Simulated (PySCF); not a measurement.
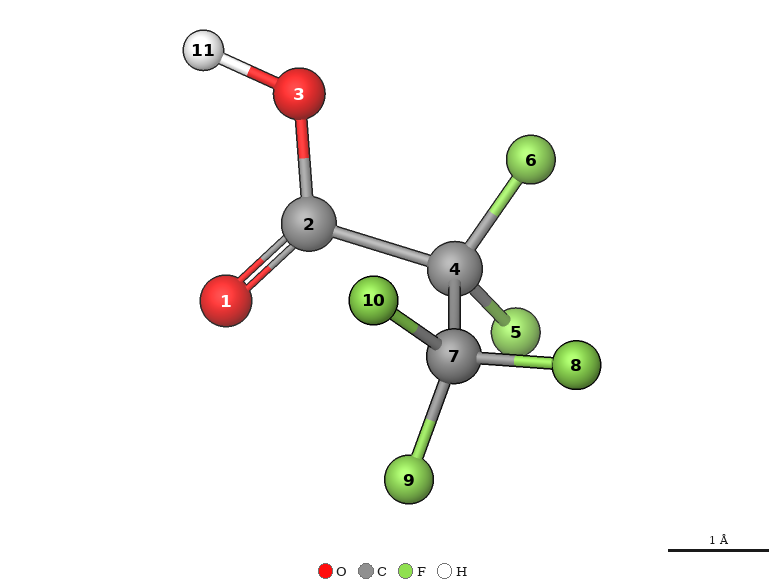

Orthographic view with a scale bar. Geometry: a frame of a GFN2-xTB molecular-dynamics simulation, not a minimum.

Give an XYZ file in the frame of the picture: x to the right, y up, z towards the viewer, origin at the mean of the atomic positions.

```xyz
11
C3HF5O2
O   -1.70  -0.34  -1.04
C   -0.87   0.43  -0.67
O   -0.97   1.73  -0.61
C    0.59  -0.02  -0.38
F    1.20  -0.66  -1.40
F    1.35   1.07  -0.17
C    0.58  -0.90   0.92
F    1.81  -0.99   1.47
F    0.13  -2.13   0.70
F   -0.22  -0.34   1.78
H   -1.92   2.16  -0.60
```

The PBE0/pcSseg-1 NMR shielding run behind this (11 atoms in its input) took 52 s of wall time on one thread (processor not recorded).
